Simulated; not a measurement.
# linear Cr chain under tension and compression, part 3 of 3

Aim: how do moment and conductance of the linear Cr chain follow its length?

DFT PBE, plane waves, PAW; relaxation of a chain's period (the session's first sound run).

So far, conductance of the lead as this run defines it (G₀): step 3 (At a set period, period over the relaxed period 0.88 …) 2.00; step 8 (period over the relaxed period 1.08, k-mesh 1×1×27) 1.74; step 9 (period over the relaxed period 1.13, k-mesh 1×1×26) 1.57; step 10 (period over the relaxed period 1.2, k-mesh 1×1×25) 1.23; step 11 (period over the relaxed period 1.3, k-mesh 1×1×23) 1.01. Also absolute moment (μB): step 2 (relaxing the period) 5.08; step 8 5.13; step 9 5.18; step 10 5.29; step 11 5.41.

## Step 12: The series together

Times are for 4 threads of Arm Neoverse V1, shared host. Results by setting:

| no. | period over the relaxed period | conductance of the lead as this run defines it (G₀) | absolute moment (μB) | energy at zero smearing less the lowest (eV) | time | memory (GiB) |
| --- | --- | --- | --- | --- | --- | --- |
| 1 | 0.88 | 1.999 | 5.038 | 0.2438 | 28 s | 0.59 |
| 2 | 0.92 | 1.996 | 5.059 | 0.09342 | 26 s | 0.52 |
| 3 | 0.96 | 1.991 | 5.050 | 0.02367 | 20 s | 0.5 |
| 4 | 1 | 1.950 | 5.093 | 0 | 19 s | 0.48 |
| 5 | 1.04 | 1.917 | 5.102 | 0.01759 | 14 s | 0.43 |
| 6 | 1.08 | 1.737 | 5.133 | 0.05528 | 13 s | 0.43 |
| 7 | 1.13 | 1.569 | 5.177 | 0.1185 | 14 s | 0.43 |
| 8 | 1.2 | 1.230 | 5.286 | 0.2287 | 18 s | 0.44 |
| 9 | 1.3 | 1.011 | 5.411 | 0.3797 | 17 s | 0.44 |

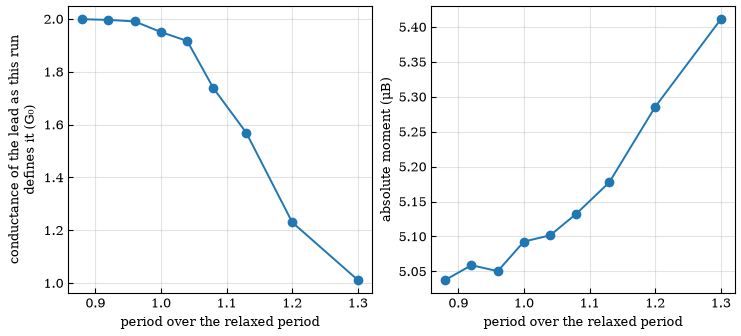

The series as plots.

## Step 13: The same system on other settings

This step: DFT PBE, plane waves, PAW; channels and complex bands of a perfect chain; changed: output.transmission.temperature = 200.0, output.transmission.e_range = [-5, 2], output.transmission.de = 0.1.

The atoms of the run at the relaxed period are kept and the input is varied, to see whether the result depends on it.

input.yaml reads:

```yaml
crystal:
  lattice:
    - [7.5, 0.0, 0.0]
    - [0.0, 7.5, 0.0]
    - [0.0, 0.0, 2.7769400866]
  atoms:
    - { symbol: Cr, position: [0.5, 0.5, 0.0], spin: 4.18 }
magnetization:
  spin_polarized: true
kpoints:
  mp_grid: { grid: [1, 1, 29] }
scf:
  occupations: { method: fermi_dirac, width: 0.05 }
hamiltonian:
  xc: pbe
output:
  transmission:
    e_range: [-5, 2]
    de: 0.1
    kmesh: [1, 1]
    reduced_basis: true
    leads: [[0, 0]]
    temperature: 200.0
  stress: true
```

On the command line:

```console
$ dft run input.yaml --threads 4 --pin off --max-ram 8192MiB --backend cpu --events-out ev --progress --plain --runs-dir out
```

Numbers of over 12 decimals in the logs are rounded to 6 here.

Output:

```text
[...]
Crystal: 1 atoms, lattice volume = 156.203 Å³
Basis set: ecut = 420 eV, 3105 PW (Γ)
Bands: 14, of which v1, the nominal top of the filled ones, is band 7 counted from 1 (6 counted from 0)
Symmetry: 16 space group operations
[...]
k-points: 15 of 29
[...]
Starting moments: Σ|m| = 4.18 μB on 1 of 1 site
[...]
SCF iter   8: F=-3374.334595 eV  HF=-3374.334595 eV  |F-HF|=2.32e-10  |Δ(HF+E_count)|=   6.86e-8  Δρ=3.53e-7 (↑3.53e-7 ↓3.15e-7)  dr2=4.05e-10  dr2_m=1.03e-10  M=5.092 μB ∫|m|=5.093 μB  ethr=5.52e-11  ⟨swp⟩=2.3  Hψ=1552  notcnv=0
SCF 1 converged in 8 iterations: F = -3374.334595 eV  dr2 = 4.05e-10
[...]
transmission: 8 of 48 steps passed
transmission: 12 of 48 steps passed
[...]
transmission: 48 of 48 steps passed
SCF converged after 8 iterations
Magnetization: 5.0923 μB (9.5461 up, 4.4539 down)
Absolute magnetization: 5.0927 μB (∫|ρ↑−ρ↓|, with the PAW one-centre terms)
[...]
Per-site moments (μB) at R_I (Å): [(4.184440, 1.145488)]
Free energy (F): -3374.334595 eV
[...]
Internal energy: -3374.323111 eV  (E = F + TS)
E sigma→0 (E₀):  -3374.328853 eV
Entropy (-TS):   -0.011484 eV (-11.484 meV/atom)
Fermi energy:    -2.012180 eV
[...]
--- Stress (GPa, compression-positive) ---
       -0.188902       0.000000       0.000000
        0.000000      -0.188902       0.000000
        0.000000       0.000000       0.046625
  P = ⅓ Tr σ = -0.1104 GPa (-1.104 kbar)
--- Band table (eV; the first three rows and the last of 30) ---
  k-point 0 ↑: bands = [... 3 lower, -45.4776, -5.2694, -3.3412, -2.8972, -2.8869, -1.9358, -1.9358, -0.4584, ... 3 higher]
  k-point 1 ↑: bands = [... 3 lower, -45.4775, -5.2372, -3.3297, -2.8927, -2.8825, -1.9765, -1.9765, -0.4062, ... 3 higher]
  k-point 2 ↑: bands = [... 3 lower, -45.4768, -5.1411, -3.2956, -2.8794, -2.8698, -2.0848, -2.0848, -0.2630, ... 3 higher]
  k-point 14 ↓: bands = [... 3 lower, -41.2828, -0.3105, -0.3105, 1.0544, 1.3053, 1.3496, 1.3608, 4.6119, ... 3 higher]
--- Transmission ---
  basis      : 497 plane waves across, 4 finite elements along
  points     : 1, standing for a mesh of 1 x 1
[...]
crystal 0  : Cr1, at the sites [0, 0], period 2.7769 Å: whole cells are its period
[...]
channels       : 3.000000e0 up, 1.000000e0 down
    conductance    : none, the energies end too early or step too widely for 200 K: set another output.transmission.e_range or a lower de, or, where they end at an eighth of basis.ecutwfc, a higher one
```

Wall time 14 s (4 threads of Arm Neoverse V1, shared host); peak memory 0.45 GiB; 49 s of CPU time.

This step gave:

- energy at zero smearing: -3374.3289 eV
- total moment: 5.092 μB
- absolute moment: 5.093 μB
- channels at the energy nearest the Fermi level, spin up: 3

Table of open channels of the lead by energy, zero at the Fermi level:

| energy (eV) | spin up | spin down |
| --- | --- | --- |
| -3.500 | 0 | 0 |
| -3.000 | 1 | 0 |
| -2.500 | 1 | 0 |
| -2.000 | 1 | 0 |
| -1.500 | 3 | 0 |
| -1.000 | 4 | 1 |
| -0.500 | 6 | 1 |
| 0.000 | 3 | 1 |
| 0.500 | 1 | 1 |
| 1.000 | 1 | 1 |
| 1.500 | 1 | 1 |
| 2.000 | 2 | 4 |

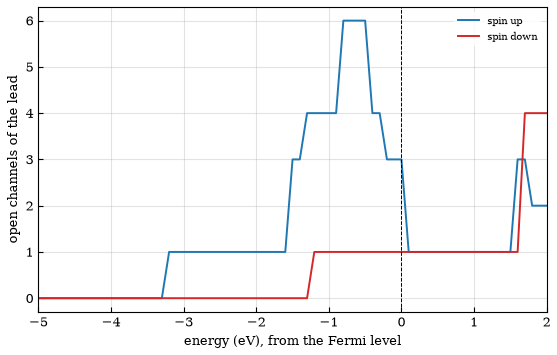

Open channels of the lead against energy.

It took 14 s against 19 s for the run it varies; the program gives no conductance for this window, step and temperature, so that result is lost.

The total moment, absolute moment, channels at the energy nearest the Fermi level, spin up and channels at the energy nearest the Fermi level, spin down stay within 0.2 % plus 0.001 of the run it varies.

## Step 14: Results

| Property | Result |
| --- | --- |
| relaxed cell length | 2.777 Å |
| conductance at period × 0.88 | 2.00 G₀ |
| conductance at period × 1.0 | 1.95 G₀ |
| conductance at period × 1.13 | 1.57 G₀ |
| conductance at period × 1.3 | 1.01 G₀ |
| absolute moment at period × 0.88 | 5.04 μB |
| absolute moment at period × 1.0 | 5.09 μB |
| absolute moment at period × 1.3 | 5.41 μB |

The moment is 5.04 μB at the shortest period and 5.41 μB at the longest, as longer bonds narrow the bands. The conductance goes from 2.00 G₀ at the shortest period to 1.01 G₀ at the longest, while the magnetic state changes too. Transport is coherent and elastic here: the atoms are frozen, so scattering by vibrations plays no part. No search over magnetic orders was made; another may lie lower. One term of the program's error estimate for a conductance, of a junction or of the perfect wire, reaches 14 % in this session. For the perfect chain only parallel moments were started; its antiparallel and spiral orders were not tested. Conductances of a perfect chain off the multiples of half a G0 come from band edges within the thermal window; the square box also splits pairs of bands that an isolated chain keeps degenerate, which moves such edges. The lead's cell of one atom keeps the chain straight and evenly spaced; a zigzag or dimerised form may lie lower.

[Logs are printed without paths, hosts, clocks, repeated set-up lines and the standing remarks that a program may print on its own settings, such as how far it seeks lower states.]

[Hosts, paths, dates, database ids (printed as entryN), source tags and the programs' standing remarks are cut or masked in the printed files.]
